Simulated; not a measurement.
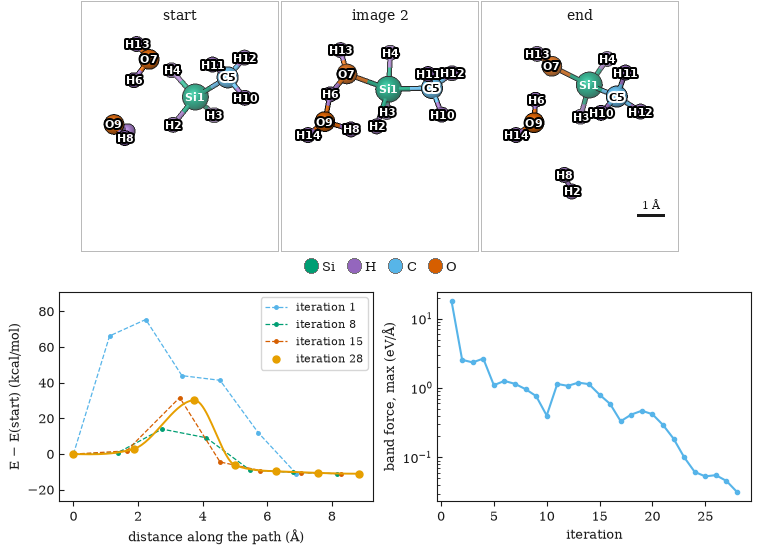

A search for the minimum-energy path of CH10O2Si by the nudged elastic band. Images are numbered from 0 (start) to 6 (end). The plot follows the band through its iterations. Style: ball-and-stick. Shown at a tilt.

Level of theory: UKS B3LYP-D4/def2-SVP. Set-up: 5 movable images; climbing image; force threshold 0.05 eV/Å; iteration limit 60; starting path through a guess of the saddle point.

> Did the band converge, and can the barrier be trusted?

The result is final at these settings. The band converged in 28 iterations. The largest component of the band force went from 18 to 0.032 eV/Å. The climbing image converged on the top of the path. Its vibrational analysis gives one imaginary mode (1185i cm⁻¹), as a transition state must have. The first iteration put the highest image at 75.5 kcal/mol. Forward barrier 30.2 kcal/mol, backward barrier 41.2 kcal/mol, with image 2 at the top; the reaction energy is −11.0 kcal/mol.

The run took 7.6 min on 4 threads of Arm Neoverse N1, on a shared host, peak memory 0.34 GiB.
